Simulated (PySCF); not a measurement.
Run report: C$_{7}$H$_{19}$Cl$_{3}$Si$_{3}$, NMR shielding calculation

The run: NMR shielding calculation of C$_{7}$H$_{19}$Cl$_{3}$Si$_{3}$. Method and program: GIAO PBE0/6-31G* NMR shielding, non-relativistic, gas phase (PySCF 2.14.0).

The geometry comes from this level: GFN2-xTB. Figures and captions count atoms from 1; the log counts them from 0 in places.

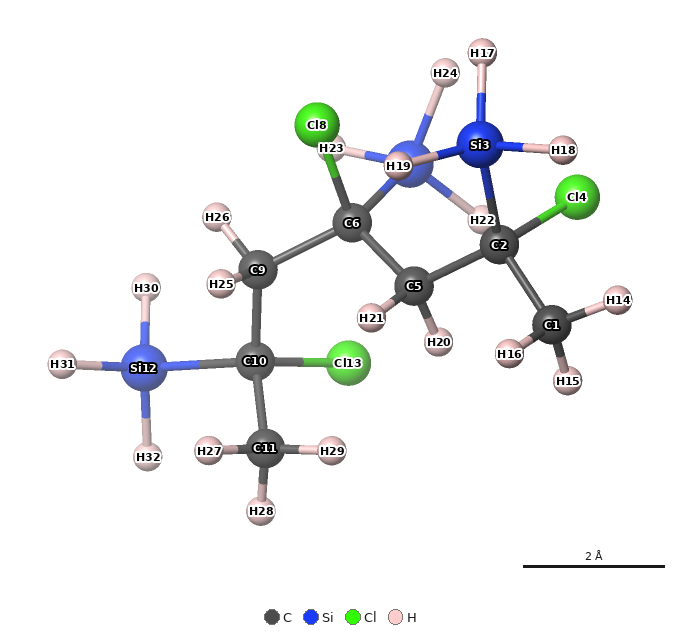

Fig. 1: The structure (ball-and-stick view, seen at a tilt; atoms are numbered from 1 in the order of the input). Bond lengths as drawn: C–C 1.52 to 1.54 Å, C–Cl 1.80 to 1.81 Å, C–H 1.09 to 1.10 Å, C–Si 1.93 to 1.94 Å and H–Si 1.45 to 1.47 Å.

**Input file**
```
{"job": {"xc": "PBE0", "basis": "6-31G*", "kind": "nmr", "pop": false}, "charge": 0, "multiplicity": 1}
C     -2.924713     1.117699    -1.422356
C     -2.350832    -0.045290    -0.622647
Si    -3.524254    -0.456987     0.851487
Cl    -2.414587    -1.488262    -1.700440
C     -0.891884     0.274385    -0.319858
C     -0.036665    -0.762163     0.385306
Si     0.236040    -2.444412    -0.534882
Cl    -0.892798    -1.233924     1.906261
C      1.269298    -0.149055     0.916251
C      2.275631     0.483220    -0.047817
C      1.986355     1.943826    -0.357133
Si     4.079359     0.248493     0.588044
Cl     2.279439    -0.412488    -1.611862
H     -3.932827     0.892334    -1.759555
H     -2.312736     1.334000    -2.298406
H     -2.963717     2.008804    -0.797677
H     -3.528326    -1.876629     1.165236
H     -4.858749    -0.128605     0.330945
H     -3.252717     0.460825     1.955241
H     -0.390574     0.491904    -1.269357
H     -0.906117     1.192919     0.280071
H      0.292031    -2.349853    -1.984351
H      1.516455    -2.931946    -0.008230
H     -0.807296    -3.362981    -0.088508
H      1.018039     0.629260     1.645264
H      1.772509    -0.946560     1.469985
H      2.004923     2.519142     0.566956
H      2.750528     2.342629    -1.021056
H      1.020671     2.088652    -0.834710
H      4.313316    -1.186467     0.704153
H      4.194337     0.908876     1.889976
H      4.964641     0.870260    -0.391129
```

The first line tells a small driver script what to run in PySCF; the rest is the geometry in Å.

Run as:
```bash
OMP_NUM_THREADS=1 python <driver script> task.json out
```

**Output**
```
coarse grid: 29128 points
cycle   1  E = -2526.0249371463  dE =  1.181e+00  |g| = 4.449e-01  |ddm| = 5.055e+00
cycle   2  E = -2526.0303008861  dE = -5.364e-03  |g| = 4.487e-01  |ddm| = 1.048e+00
cycle   3  E = -2526.0808207041  dE = -5.052e-02  |g| = 7.575e-02  |ddm| = 5.310e-01
cycle   4  E = -2526.0819859114  dE = -1.165e-03  |g| = 3.781e-02  |ddm| = 1.304e-01
cycle   5  E = -2526.0823570772  dE = -3.712e-04  |g| = 7.205e-03  |ddm| = 5.436e-02
cycle   6  E = -2526.0823712335  dE = -1.416e-05  |g| = 1.534e-03  |ddm| = 1.332e-02
cycle   7  E = -2526.0823718391  dE = -6.055e-07  |g| = 4.536e-04  |ddm| = 2.518e-03
final grid: 251544 points
cycle   8  E = -2525.9436385365  dE = -6.525e-05  |g| = 1.009e-02  |ddm| = 4.559e-02
cycle   9  E = -2525.9436206937  dE =  1.784e-05  |g| = 1.303e-02  |ddm| = 2.526e-02
cycle  10  E = -2525.9436654380  dE = -4.474e-05  |g| = 1.870e-03  |ddm| = 1.635e-02
cycle  11  E = -2525.9436663856  dE = -9.477e-07  |g| = 2.462e-04  |ddm| = 2.816e-03
cycle  12  E = -2525.9436663992  dE = -1.352e-08  |g| = 8.782e-05  |ddm| = 3.263e-04
cycle  13  E = -2525.9436664010  dE = -1.806e-09  |g| = 3.204e-05  |ddm| = 1.443e-04
cycle  14  E = -2525.9436664012  dE = -2.647e-10  |g| = 8.296e-06  |ddm| = 4.579e-05
```

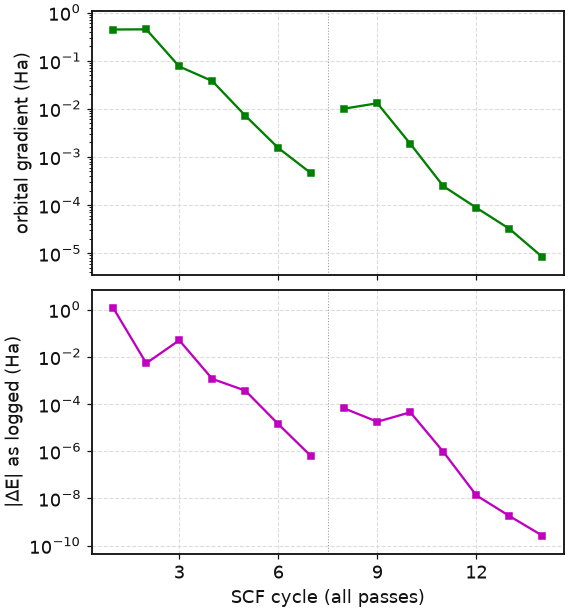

Fig. 2: Convergence of the self-consistent field: orbital gradient and size of the energy change against the SCF cycle. The dotted line marks the change from a coarse to the final integration grid. The first 7 cycles use a coarse grid, the final grid takes over at cycle 8, and the field converges after 14 cycles in all.

```
converged SCF energy = -2525.9436664012

GIAO shielding tensors (ppm)
atom      isotropic    diamagn.    paramagn.     s11        s22        s33       span
  0 C      162.796     248.413     -85.617    146.303    151.080    191.006     44.703
  1 C      139.998     240.883    -100.884    113.740    133.624    172.630     58.890
  2 Si     435.783     881.088    -445.305    382.190    425.662    499.496    117.306
  3 Cl     766.355    1148.190    -381.835    624.807    697.715    976.544    351.737
  4 C      141.087     248.617    -107.530    123.678    139.827    159.756     36.078
  5 C      133.334     242.319    -108.985    103.265    125.262    171.476     68.211
  6 Si     425.928     880.690    -454.761    383.367    416.563    477.855     94.487
  7 Cl     734.174    1150.342    -416.168    583.700    687.382    931.440    347.740
  8 C      142.917     246.790    -103.872    117.703    144.415    166.635     48.932
  9 C      144.818     241.684     -96.866    119.738    136.545    178.171     58.433
 10 C      165.563     249.891     -84.328    143.724    161.921    191.044     47.320
 11 Si     430.221     882.795    -452.574    379.981    425.917    484.767    104.786
 12 Cl     802.952    1150.056    -347.104    663.242    753.803    991.811    328.569
 13 H       30.522      30.937      -0.414     26.190     28.241     37.136     10.946
 14 H       30.669      29.923       0.746     26.390     29.658     35.958      9.569
 15 H       30.934      30.164       0.770     27.094     27.967     37.741     10.647
 16 H       27.571      30.905      -3.334     23.325     27.229     32.159      8.834
 17 H       28.127      29.889      -1.762     23.866     26.727     33.789      9.923
 18 H       27.666      30.493      -2.826     23.131     26.732     33.136     10.006
 19 H       29.600      32.609      -3.009     23.620     30.970     34.209     10.590
 20 H       30.278      34.200      -3.922     25.456     31.351     34.027      8.571
 21 H       27.129      30.605      -3.476     23.355     27.077     30.955      7.600
 22 H       27.936      31.626      -3.690     23.639     27.652     32.519      8.880
 23 H       27.631      31.146      -3.516     23.982     26.439     32.472      8.490
 24 H       30.138      33.687      -3.550     25.092     32.414     32.906      7.815
 25 H       29.471      34.391      -4.920     23.342     31.138     33.933     10.591
 26 H       31.128      31.885      -0.757     27.591     28.190     37.602     10.011
 27 H       30.791      31.998      -1.207     26.307     28.804     37.263     10.955
 28 H       30.427      31.708      -1.280     24.657     32.582     34.043      9.385
 29 H       28.130      30.588      -2.458     23.956     27.416     33.018      9.062
 30 H       28.082      29.906      -1.824     24.136     26.136     33.973      9.837
 31 H       28.198      30.158      -1.960     24.387     26.279     33.928      9.541
```

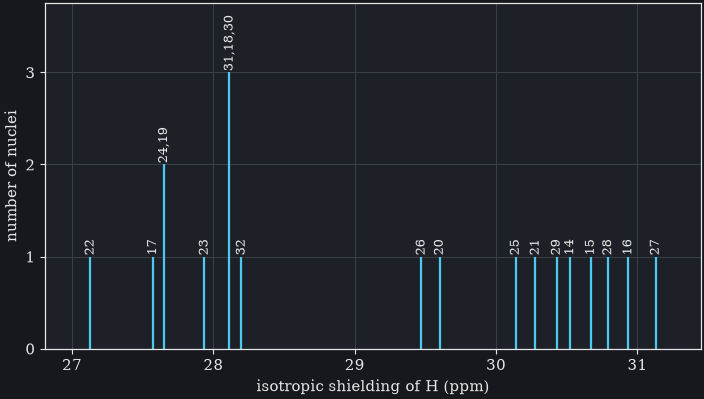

Fig. 3: Isotropic shieldings of the hydrogen nuclei in this fixed geometry, labelled by atom number; shielding grows to the right, so chemical shift grows to the left. The least shielded is H22 (27.1 ppm), the most shielded H27 (31.1 ppm).

**Summary**

- outcome: converged
- total energy: −2525.943666 hartree
- HOMO: −7.73 eV
- LUMO: 0.08 eV
- dipole moment: 3.88 D
- isotropic shielding, C: 133.3 to 165.6 ppm
- isotropic shielding, Si: 425.9 to 435.8 ppm
- isotropic shielding, Cl: 734.2 to 803.0 ppm
- isotropic shielding, H: 27.1 to 31.1 ppm
- hardware: 1 CPU thread, shared host
- wall time: 2.9 min
- peak memory: 1.5 GiB

Hardware: one thread of Arm Neoverse N1. The machine was shared with other jobs.
